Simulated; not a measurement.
YHRh$_{2}$O$_{6}$

```cif
data_structure
_symmetry_space_group_name_H-M 'P 1'
_symmetry_Int_Tables_number 1
_cell_length_a 7.5850
_cell_length_b 7.5850
_cell_length_c 7.5850
_cell_angle_alpha 90.000
_cell_angle_beta 90.000
_cell_angle_gamma 90.000
_cell_volume 436.39
loop_
_atom_site_label
_atom_site_type_symbol
_atom_site_fract_x
_atom_site_fract_y
_atom_site_fract_z
_atom_site_occupancy
Rh1 Rh 0.25000 0.25000 0.25000 1
Rh2 Rh 0.75000 0.75000 0.25000 1
Rh3 Rh 0.75000 0.25000 0.75000 1
Rh4 Rh 0.25000 0.75000 0.75000 1
Rh5 Rh 0.75000 0.25000 0.25000 1
Rh6 Rh 0.25000 0.75000 0.25000 1
Rh7 Rh 0.25000 0.25000 0.75000 1
Rh8 Rh 0.75000 0.75000 0.75000 1
Y1 Y 0.50000 0.00000 0.00000 1
Y2 Y 0.00000 0.50000 0.00000 1
Y3 Y 0.00000 0.00000 0.50000 1
Y4 Y 0.50000 0.50000 0.50000 1
O1 O 0.21838 0.00000 0.00000 1
O2 O 0.71838 0.50000 0.00000 1
O3 O 0.71838 0.00000 0.50000 1
O4 O 0.21838 0.50000 0.50000 1
O5 O 0.00000 0.21838 0.00000 1
O6 O 0.50000 0.71838 0.00000 1
O7 O 0.50000 0.21838 0.50000 1
O8 O 0.00000 0.71838 0.50000 1
O9 O 0.78162 0.00000 0.00000 1
O10 O 0.28162 0.50000 0.00000 1
O11 O 0.28162 0.00000 0.50000 1
O12 O 0.78162 0.50000 0.50000 1
O13 O 0.50000 0.28162 0.00000 1
O14 O 0.00000 0.78162 0.00000 1
O15 O 0.00000 0.28162 0.50000 1
O16 O 0.50000 0.78162 0.50000 1
O17 O 0.00000 0.00000 0.21838 1
O18 O 0.50000 0.50000 0.21838 1
O19 O 0.50000 0.00000 0.71838 1
O20 O 0.00000 0.50000 0.71838 1
O21 O 0.50000 0.00000 0.28162 1
O22 O 0.00000 0.50000 0.28162 1
O23 O 0.00000 0.00000 0.78162 1
O24 O 0.50000 0.50000 0.78162 1
H1 H 0.00000 0.00000 0.00000 1
H2 H 0.50000 0.50000 0.00000 1
H3 H 0.50000 0.00000 0.50000 1
H4 H 0.00000 0.50000 0.50000 1
```

Space group Fm-3m; built by placing these elements on a known structure type; the SCF solution may not be the lowest one; Hubbard U of 1.23 eV on Rh d only; spin-polarised.

Computed with DFT, PAW plane waves, PBE+U.

In a PAW calculation such maps are meaningful between the atoms, not at the nuclei.

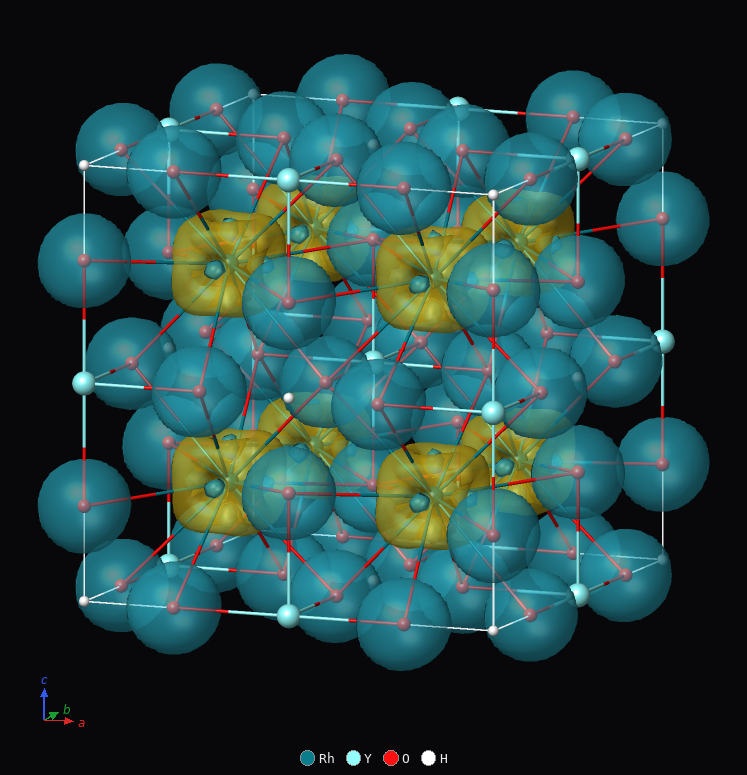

Figure 1. Isosurfaces of the spin density (up minus down) at +0.04 (yellow) and −0.04 e/Å³ (cyan), seen slightly off an axis. Sticks mark near contacts.

Where is the spin, and how is it ordered?

The largest spin moments sit on Rh: +0.5 μB (×8); O: −0.3 μB (×24) in one cell of 40 atoms: ferrimagnetic (opposed moments on unlike sites) in this solution. The cell of the calculation (10 atoms) carries 1.3 μB of net spin moment.

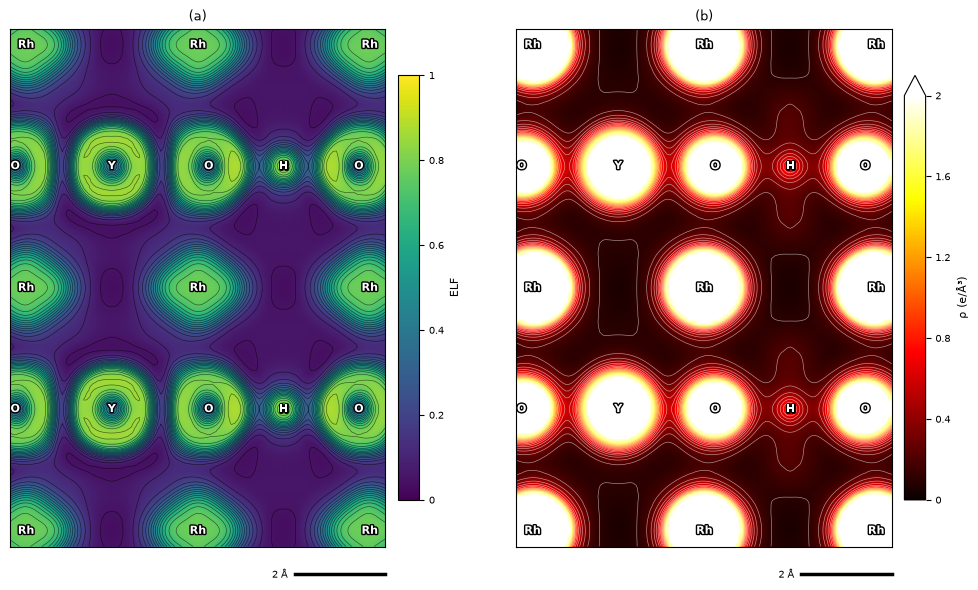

Figure 2. (a) electron localisation function; (b) valence electron density on the (101) plane of the conventional cell.

Read the bonding off the picture.

- The section cuts through Rh, Y, O and H sites.
- O–H (1.66 Å): ρ is about 0.71 e/Å³ halfway; the ELF climbs to about 0.80 towards the hydrogen, as it does in any bond to H.
- Y–O (2.14 Å): ρ is about 0.6 e/Å³ halfway; the ELF peaks at about 0.85 in the valence shell of O, 0.6 Å from its nucleus, and drops to about 0.20 between the two atoms: no localised pair shows between them.
- Rh–O (2.69 Å): the density is about 0.19 e/Å³ at the midpoint; the ELF is about 0.10 at the midpoint (no localised pair shows between them).
- Between the atoms the lowest density in this plane is 0.06 e/Å³.
- The features right at Rh and Y lie inside the PAW spheres, where the map follows smoothed inner orbitals and isn't to be read closely.

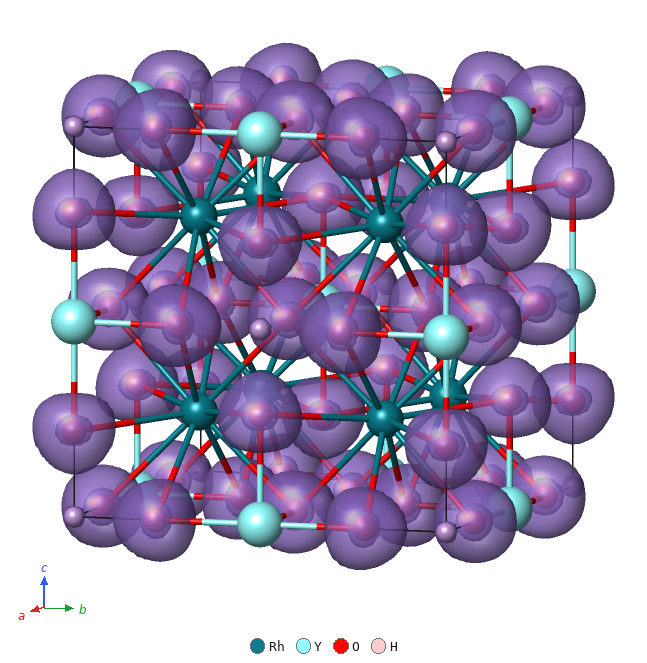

Figure 3. Isosurface of the ELF at 0.7 (purple), seen slightly off an axis. Core shells and regions of very low density are left out. Sticks mark near contacts.

Describe the localisation domains.

At this value the surface marks out four regions around hydrogen nuclei and 24 regions wrapped around O (the valence shell of each), counted in one cell of 40 atoms. Any copies at cell faces, edges or corners count once.

How much charge does the calculation move between the atoms?

Electrons move from Rh, Y and H towards O. Bader charges: Rh +0.87, Y +2.05, O −0.74 and H +0.64 e.

The run behind this (10 atoms in its input) took 2.4 min on 2 threads of Arm Neoverse V2. The command was `dft run input.yaml --threads 2 --pin off --max-ram 4096MiB --backend cpu --events-out ev --progress --plain --runs-dir out`. The host was shared, and the program was a development build.
